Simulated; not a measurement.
# ThN: single-point calculation

System: ThN (F-43m, 2 atoms in the cell).
Method: DFT PBE, scalar-relativistic, plane waves, PAW, no spin polarisation.

The structure was built on a prototype by a generator; it need not be a known phase. Figures and captions count atoms from 1; the log counts them from 0 in places.

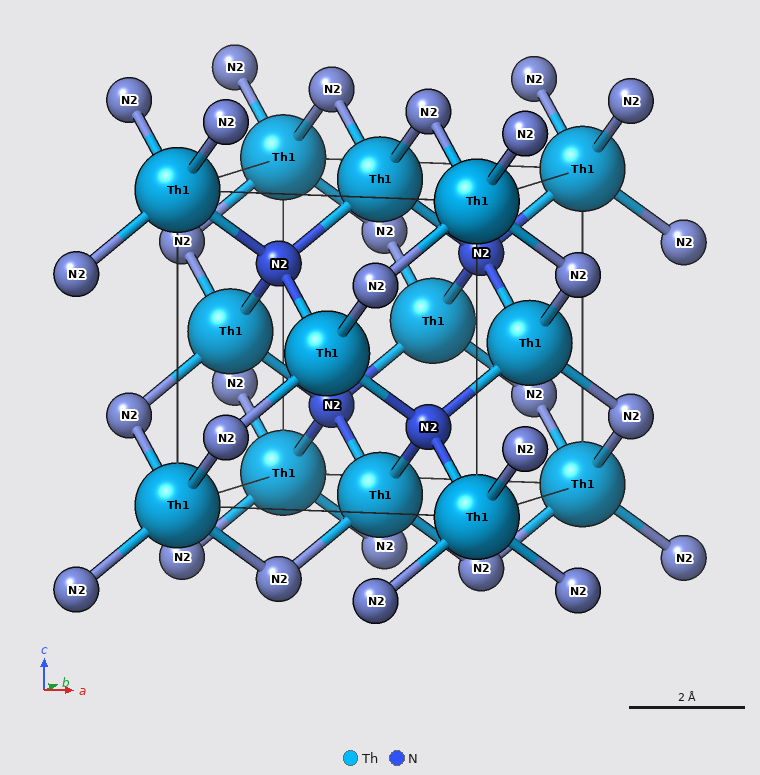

**Figure 1.** The input geometry (ball-and-stick view of the cell 4 times as large as that of the calculation, set on its symmetry axes, seen slightly off an axis; neighbours outside the cell are drawn fainter; atoms are numbered from 1 in the order of the input).

**Input**
```yaml
crystal:
  lattice:
    - [0.0, 2.7801573332, 2.7801573332]
    - [2.7801573332, 0.0, 2.7801573332]
    - [2.7801573332, 2.7801573332, 0.0]
  atoms:
    - { symbol: Th, position: [0.0, 0.0, 0.0] }
    - { symbol: "N", position: [0.25, 0.25, 0.25] }
basis:
  ecutwfc: 420
kpoints:
  mp_grid: { grid: [6, 6, 6] }
hamiltonian:
  xc: pbe
scf:
  occupations: { method: gaussian, width: 0.1 }
output:
  forces: true
  stress: true
  eigenvalues: true
```

Run as:
```bash
dft run input.yaml --threads 2 --pin off --max-ram 4096MiB --backend cpu --events-out ev --progress --plain --runs-dir out
```

**Log**
```
Engine: dft, aarch64-unknown-linux-gnu
Pseudopotentials: kind: paw
Pseudopotential: Th, paw, valence charge 12, recommended cutoff 420 eV (normal), Th.paw
Pseudopotential: N, paw, valence charge 5, recommended cutoff 420 eV (normal), N.paw
Functional definition: PBE
  parameter kappa = 0.804
  parameter beta = 0.06672455060314922
  exchange = pbe_x(kappa = kappa, mu = beta*pi^2/3)
  correlation = pbe_c(beta = beta)
Crystal: 2 atoms, lattice volume = 42.977 Å³
Basis set: ecut = 420 eV, 869 PW (Γ), exchange–correlation on 54×54×54 points (8 copies of the dense FFT grid, shifted against one another)
Bands: 13, of which v1, the nominal top of the filled ones, is band 9 counted from 1 (8 counted from 0)
Symmetry: 24 space group operations
Space group: F-43m (ITA 216), of the structure as read, at distance tolerance 3.5e-5 Å
k-points: 16 of 216 (time reversal used)
Non-local potential: Th, projectors of the file, l = 0: 3, l = 1: 2, l = 2: 2, l = 3: 3
Non-local potential: N, projectors of the file, l = 0: 2, l = 1: 2, l = 2: 1
PAW form: soft (Blöchl's): semilocal exchange-correlation on the pseudo side does not see the compensation charge
PAW one-centre angular grid: Th, 590 points (default); XC on 64 Gauss nodes
PAW one-centre angular grid: N, 110 points (default); XC on 64 Gauss nodes
Initial density: superposition of atomic densities (neutral atoms: chi_scale 0, normalization atom), corrected by the library's trained network
Initial wavefunctions: pseudopotential atomic-orbital guess
Functional: x = pbe(κ = 0.804, μ = 0.2195149727645171), c = pbe(β = 0.06672455060314922)
SCF iter   1: F=—  HF=-13620.080784 eV  |F-HF|=—  |Δ(HF+E_count)|=         —  Δρ=6.36e-3  dr2=2.09e-2  ethr=1.77e-3  ⟨swp⟩=4.0  Hψ=935  notcnv=0
preconditioner: auto → Kerker (q_TF=auto, 2.338 Å⁻¹)  [metal: Δε(μ)=0.053 eV  Ē_g=11.989 eV  σ=0.100 eV  W_gap=0.29  n_scr=14 (ndim 8)  ℏωp=21.9 eV  f_vac=0.000  D(μ)=5.36/eV (n_scr^D=64)]
SCF iter   2: F=—  HF=-13620.081078 eV  |F-HF|=—  |Δ(HF+E_count)|=   2.94e-4  Δρ=3.63e-3  dr2=5.75e-3  ethr=1.23e-4  ⟨swp⟩=1.8  Hψ=366  notcnv=0
SCF iter   3: F=—  HF=-13620.081051 eV  |F-HF|=—  |Δ(HF+E_count)|=   2.69e-5  Δρ=1.83e-3  dr2=2.32e-3  ethr=3.38e-5  ⟨swp⟩=2.0  Hψ=281  notcnv=0
SCF iter   4: F=—  HF=-13620.080701 eV  |F-HF|=—  |Δ(HF+E_count)|=   3.50e-4  Δρ=4.76e-4  dr2=1.22e-4  ethr=1.36e-5  ⟨swp⟩=2.0  Hψ=259  notcnv=0
SCF iter   5: F=—  HF=-13620.080715 eV  |F-HF|=—  |Δ(HF+E_count)|=   1.40e-5  Δρ=9.37e-5  dr2=4.65e-6  ethr=7.19e-7  ⟨swp⟩=2.8  Hψ=335  notcnv=0
SCF iter   6: F=—  HF=-13620.080708 eV  |F-HF|=—  |Δ(HF+E_count)|=   7.38e-6  Δρ=3.49e-5  dr2=8.24e-7  ethr=2.74e-8  ⟨swp⟩=2.5  Hψ=328  notcnv=0
SCF iter   7: F=-13620.080709 eV  HF=-13620.080708 eV  |F-HF|=2.34e-8  |Δ(HF+E_count)|=   4.31e-7  Δρ=9.21e-6  dr2=6.04e-8  ethr=5.88e-10  ⟨swp⟩=3.2  Hψ=824  notcnv=0
SCF 1 converged in 7 iterations: F = -13620.080709 eV  dr2 = 6.04e-8
  greatest PAW one-centre occupation: 0.979 electrons in one spin orbital (limit 2), on the Th atom at site 0 (counted from 0), in its partial waves of l = 0
SCF converged after 7 iterations
Free energy (F): -13620.080709 eV
Harris-Foulkes:  -13620.080708 eV  (|F-HF|=2.34e-8)
Internal energy: -13620.054084 eV  (E = F + TS)
E sigma→0 (E₀):  -13620.067396 eV
Entropy (-TS):   -0.026625 eV (-13.312 meV/atom)
Fermi energy:    13.355777 eV
--- Per-component energies (eV) ---
  E_band       = -7.209997
  E_kinetic    = 356.122486
  E_local      = -608.832905  (includes V_loc(G=0)·N_el)
  E_nonlocal   = 206.079498
  E_hartree    = 179.453566
  E_xc         = -448.670860
  E_vxc        = -253.469222  (∫ρ·V_xc dr)
  E_paw        = -12176.288059  (= ΣΔE_a)
  E_vpaw       = -66.013146  (= ΣTr[D̂ρ^β])
  E_aug_tail   = 0.000090  (compensation charges beyond the density's cutoff)
  E_ewald      = -1127.917900
  E_smearing   = -0.026625  (= −TS)
  E_closure    = -0.000000  (closes the sum)
  Σ components = -13620.080709   (vs F -13620.080709, Δ=0.00e0)
--- Forces (eV/Å), atoms counted from 1 ---
  atom   1  Th     0.00000000     0.00000000     0.00000000
  atom   2  N     -0.00000000     0.00000000     0.00000000
  max |Σ_I F_I| component: 1.48e-16 eV/Å
--- Stress (GPa, compression-positive) ---
       -0.166566      -0.000000      -0.000000
        0.000000      -0.166566       0.000000
       -0.000000       0.000000      -0.166566
  P = ⅓ Tr σ = -0.1666 GPa (-1.666 kbar)
--- Band table (eV; the first three rows and the last of 16) ---
  k-point 0: bands = ["-26.0898", "-3.6767", "-3.6767", "-3.6767", "-1.0527", "8.8044", "8.8044", "8.8044", "11.3808", "15.1159", "15.1159", "15.1159", "16.4546"]
  k-point 1: bands = ["-26.0678", "-4.3836", "-3.7312", "-3.7312", "-0.4364", "8.7422", "8.9895", "8.9895", "12.3073", "14.9590", "14.9590", "14.9909", "16.1346"]
  k-point 2: bands = ["-26.0233", "-5.3218", "-3.8367", "-3.8367", "0.2201", "9.3171", "9.3171", "9.4602", "13.1823", "14.8778", "14.8778", "15.0214", "16.0823"]
  k-point 15: bands = ["-25.9712", "-5.6644", "-4.4443", "-4.2370", "1.1372", "8.7251", "10.2541", "10.6910", "13.4816", "14.3240", "15.2722", "15.4875", "15.9087"]
```

**Summary**

```tsv
quantity	value
outcome	converged
space group (tolerance 0.01 Å)	F-43m (216)
electrons treated	17
free energy	−13620.0807 eV
Fermi energy	13.356 eV
gap on the k-point mesh	none (metallic)
pressure	−0.17 GPa
largest force (length of the vector)	under 0.001 eV/Å
hardware	2 threads of Arm Neoverse V1, 24 GiB of memory available, shared host
wall time	0.73 s (CPU time 1.3 s)
peak memory	0.29 GiB
```

**Remarks**

Spin–orbit coupling is left out, which matters for Th. The cell holds an odd number of electrons but the run has no spin polarisation, so it comes out as a metal.
